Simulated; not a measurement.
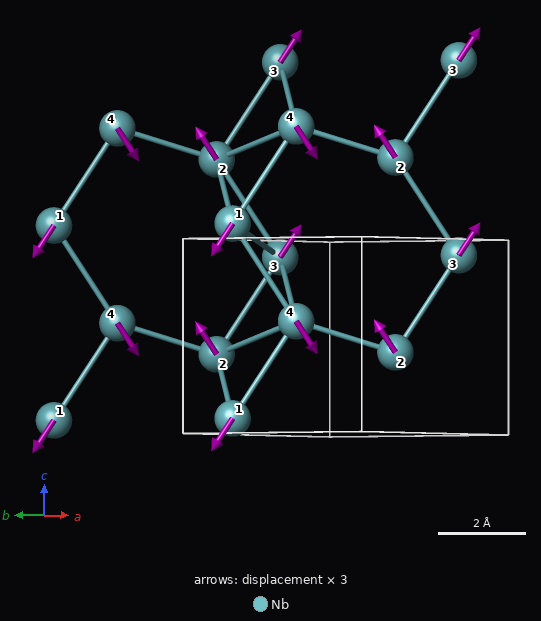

This is a relaxation of crystalline Nb (built on the alpha-gallium_64 type) (coarse preliminary run). The starting structure is drawn; purple arrows show the displacements (the part carried along by the change of the cell is left out), 3 times their true length.

A ball-and-stick model of the cell of the calculation, repeated 1 × 2 × 2 with one cell outlined, seen from a free direction.

Case: alpha-gallium type (Cmce, No. 64).

Level of theory: DFT PBE, scalar-relativistic, plane waves, PAW. (plane-wave cutoff 420 eV; k-point mesh 4 × 4 × 4; occupations gaussian; smearing width 0.1 eV; no spin polarisation; cell and atoms relaxed; force threshold 0.04 eV/Å; at most 70 steps)

What did the optimiser do to the structure, and how much energy did it gain?

The largest moves relative to the cell, 0.30 Å, are those of Nb1, Nb2, Nb3 and Nb4. Nb4 goes roughly along [1 −1 −3]. The drawn cell changes as follows: a = b 4.420 → 5.541 Å (+25.3 %), c 4.499 → 3.236 Å (−28.1 %), γ 118.9° → 130.7°; the volume changes by −2.1 %. Some distances before and after: Nb1–Nb1 4.499 → 3.236 Å, Nb1–Nb2 3.712 → 2.823 Å, Nb1–Nb3 2.784 → 3.261 Å, Nb1–Nb3 (another image) 2.427 → 2.736 Å. New bonds form: Nb1–Nb2 (3.71 → 2.82 Å), Nb3–Nb4 (3.71 → 2.82 Å). Among the angles between lasting bonds that change: Nb4–Nb1–Nb4 113.1° → 70.3°, Nb3–Nb1–Nb4 106.5° → 144.9°, Nb2–Nb1–Nb3 99.5° → 90.0°. The space group (tolerance 0.01 Å) goes from Cmce (No. 64) to Fmmm (No. 69). The energy falls by 1016 meV per atom in 13 accepted moves (16 points after the start). The largest force component goes from 0.6 to 0.0022 eV/Å. The pressure goes from 16.37 to 0.01 GPa. The line search rejected the trial step at point 9 of the run. The SCF was repeated twice at an unchanged geometry on a basis and grid sized afresh for the cell, which shifted the energy by 26.1 meV per atom at most.

Time and hardware: the PBE cell relaxation behind this (4 atoms in its input) took 39 s on one thread (processor not recorded). The program was a development build.
